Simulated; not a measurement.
# B₂H (quartet): trial inputs and their diagnosis at distance B1–H3 = 1.276 Å

3 inputs are run for B₂H (quartet) as typed; the log has to tell whether the result can be used and what must change.

The runs use an electronic-structure code, Gaussian basis; the settings change from run to run.

24 further runs of the same task are left out: 2 for a known fault of the program, 17 that didn't finish, 5 set aside as unsound or not needed.

## 1. The geometry

The geometry derives from a PBE0/def2-TZVP stationary point (not a proven minimum). One bond is set to the value named and the two fragments are kept rigid.

3 atoms, charge 0, spin multiplicity 4.

Atoms are counted from 1 here; the program's logs count them from 0.

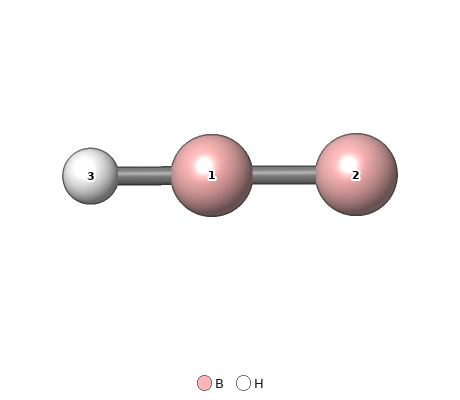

The geometry (boron pink, hydrogen white); atoms are numbered from 1 in the order of the file.

## 2. Attempt 1

File in.yaml:

```yaml
crystal:
  periodic: [false, false, false]
  atoms:
    - {symbol: B, position_ang: [0.000000, 0.000000, 0.081476]}
    - {symbol: B, position_ang: [0.000000, 0.000000, -1.438951]}
    - {symbol: H, position_ang: [0.000000, 0.000000, 1.357476]}
basis:
  gaussian: {orbitals: def2-SVP}
magnetization: {spin_polarized: true, initial_magnetization: 4}
hamiltonian: {pseudopotentials: {relativity: none}}
correlation: {method: bccd_t, electrons: valence}
output: {forces: true}
```

Command:

```console
$ dft run in.yaml --threads 1 --pin off --events-out ev --progress --plain --max-ram 2393MiB
```

The log of the run:

```text
Error: a molecule whose nuclei and cores have a total charge of 11 cannot have a net charge of 0 together with 4 unpaired electrons
```

It took 0.03 s on 1 thread of Intel Xeon at 2.50GHz, shared host.

What is wrong: The run was refused. The number of unpaired electrons doesn't fit the electron count. To mend it, make charge and initial_magnetization agree.

## 3. Attempt 2

File in.yaml:

```yaml
crystal:
  periodic: [false, false, false]
  atoms:
    - {symbol: B, position_ang: [0.000000, 0.000000, 0.081476]}
    - {symbol: B, position_ang: [0.000000, 0.000000, -1.438951]}
    - {symbol: H, position_ang: [0.000000, 0.000000, 1.357476]}
basis:
  gaussian: {orbitals: "6-31G*", fitting: {mean_field: def2-universal-jkfit}, point_charges: [{charge: -0.50, position_ang: [4.485, 0.657, 0.110]}]}
correlation: {active_space: {window: {electrons: 5, orbitals: 5}}}
accuracy: high
magnetization: {spin_polarized: true, initial_magnetization: 3}
```

The command is unchanged.

The log of the run:

```text
Error: invalid value for `correlation.active_space`: it starts from restricted Hartree–Fock orbitals; set hamiltonian.xc: hf without magnetization.spin_polarized
```

Run time: 0.03 s. Hardware: 1 thread of Intel Xeon at 2.50GHz, shared host.

**Diagnosis.** The run was refused. An active space is asked on unrestricted orbitals. Cure: drop spin_polarized: true.

## 4. Attempt 3

File in.yaml:

```yaml
crystal:
  periodic: [false, false, false]
  atoms:
    - {symbol: B, position_ang: [0.000000, 0.000000, 0.081476]}
    - {symbol: B, position_ang: [0.000000, 0.000000, -1.438951]}
    - {symbol: H, position_ang: [0.000000, 0.000000, 1.357476]}
basis:
  gaussian: {orbitals: 6-31G}
magnetization: {spin_polarized: false, initial_magnetization: 3}
correlation: {method: sc_nevpt2, electrons: outside_noble_gas, active_space: {window: {electrons: 5, orbitals: 5}, places: [1, 2]}}
scf: {lower_state_search: off}
```

Launched as before.

The log of the run:

```text
Error: invalid value for `correlation.active_space`: name one of window, places and ras
```

It took 0.03 s on 1 thread of Intel Xeon at 2.50GHz, shared host.

Diagnosis: The run was refused. The active space is defined twice. Cure: keep one definition.

## 5. Summary

```csv
attempt,level,ended,cause,time
1,BCCD(T) on UHF/def2-SVP,refused,the number of unpaired electrons doesn't fit the electron count,0.03 s
2,"CASSCF(5,5)/6-31G*",refused,an active space is asked on unrestricted orbitals,0.03 s
3,"NEVPT2(5,5)/6-31G",refused,the active space is defined twice,0.03 s
```

3 refused.
